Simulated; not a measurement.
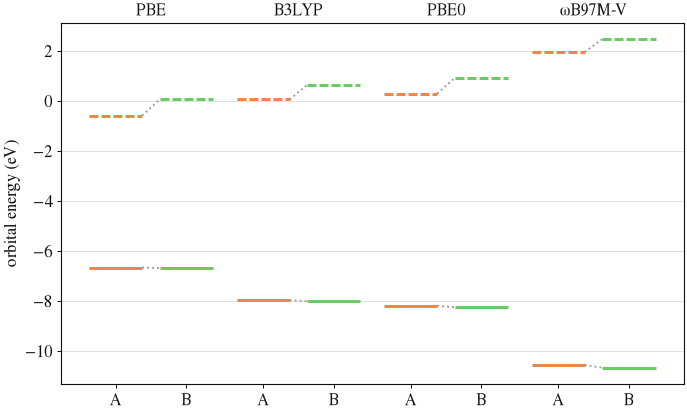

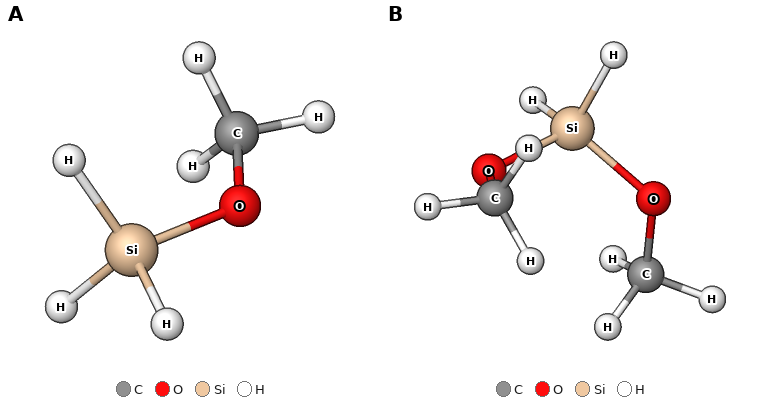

One change: A, CH₆OSi (SMILES CO[SiH3]), becomes B, C₂H₈O₂Si (SMILES CO[SiH2]OC). H on Si is replaced by CH₃O (bound through O). HOMO (solid) and LUMO (dashed) computed in def2-TZVPP at PBE0-D4/def2-TZVP geometries, both minima by their frequencies, gas phase. Empty levels above zero depend strongly on the basis.

Q: What does the change do to HOMO and LUMO?

A: PBE: the HOMO hardly moves, the LUMO rises by 0.65 eV, and the separation goes from 6.08 to 6.75 eV. B3LYP: the HOMO falls by 0.04 eV, the LUMO rises by 0.59 eV, and the separation goes from 8.03 to 8.66 eV. PBE0: the HOMO falls by 0.06 eV, the LUMO rises by 0.63 eV, and the separation goes from 8.48 to 9.18 eV. ωB97M-V: the HOMO falls by 0.11 eV, the LUMO rises by 0.52 eV, and the separation goes from 12.51 to 13.15 eV.

Q: Do the functionals agree on the effect?

A: They agree on the direction for both levels; the HOMO shift lies between −0.11 and −0.01 eV and the LUMO shift between 0.52 and 0.65 eV, while the separations themselves differ by up to 6.4 eV between functionals.

Caveats: one conformer of each flexible molecule.
